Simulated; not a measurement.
Input of the run:

```
crystal:
  lattice:
    - [5.0056779917, 0.0, 0.0]
    - [-2.5028389959, 4.335044304, 0.0]
    - [0.0, 0.0, 5.8755389731]
  atoms:
    - { symbol: Ca, position: [0.3333333333, 0.6666666667, 0.25] }
    - { symbol: Ca, position: [0.6666666667, 0.3333333333, 0.75] }
    - { symbol: Se, position: [0.6666666667, 0.3333333333, 0.25] }
    - { symbol: Se, position: [0.3333333333, 0.6666666667, 0.75] }
  host: atoms
kpoints:
  mp_grid: { grid: [6, 6, 4] }
  band_path:
    path:
      - [0.0, 0.0, 0.0]
      - [0.5, 0.0, 0.0]
      - [0.3333333333, 0.3333333333, 0.0]
      - [0.0, 0.0, 0.5]
      - [0.5, 0.0, 0.5]
      - [0.3333333333, 0.3333333333, 0.5]
    npoints: 1
hamiltonian:
  xc:
    exchange: pbe
    correlation: pbe
    exx: { coeff: inverse_dielectric }
scf:
  occupations: { method: fixed }
  n_extra_bands: 5
output:
  forces: true
  stress: true
  eigenvalues: true
```

Launched with:
```bash
dft run input.yaml --threads 2 --pin off --max-ram 2211MiB --backend cpu --events-out ev --progress --plain --runs-dir out
```

Predict the main features of the density of states.

There is a gap; over the k points computed it is 3.92 eV (direct among those points). The upper group of valence states starts about 2.9 eV under the valence-band top (which lies at −2.0 eV on this axis), with a gap beneath it; it holds about 12 electrons a cell.

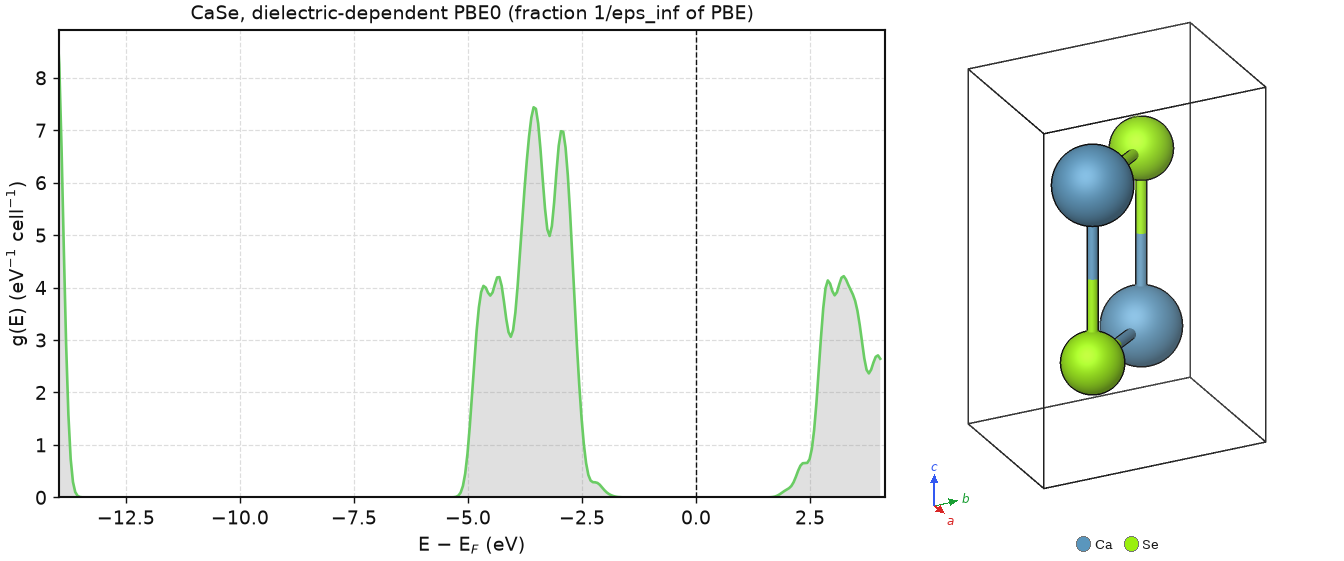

Density of states, beside the structure. Energies are counted from the Fermi level, put mid-gap where there is a gap. The curve is built from the levels of the k mesh with Gaussians 0.3 eV wide, which also blur the band edges.

Cost: the calculation behind this (4 atoms in its input) needed 5.2 min (wall time) on 2 threads of Arm Neoverse V1, with a peak memory of 1.9 GiB. The machine was shared, and the program was a development build.
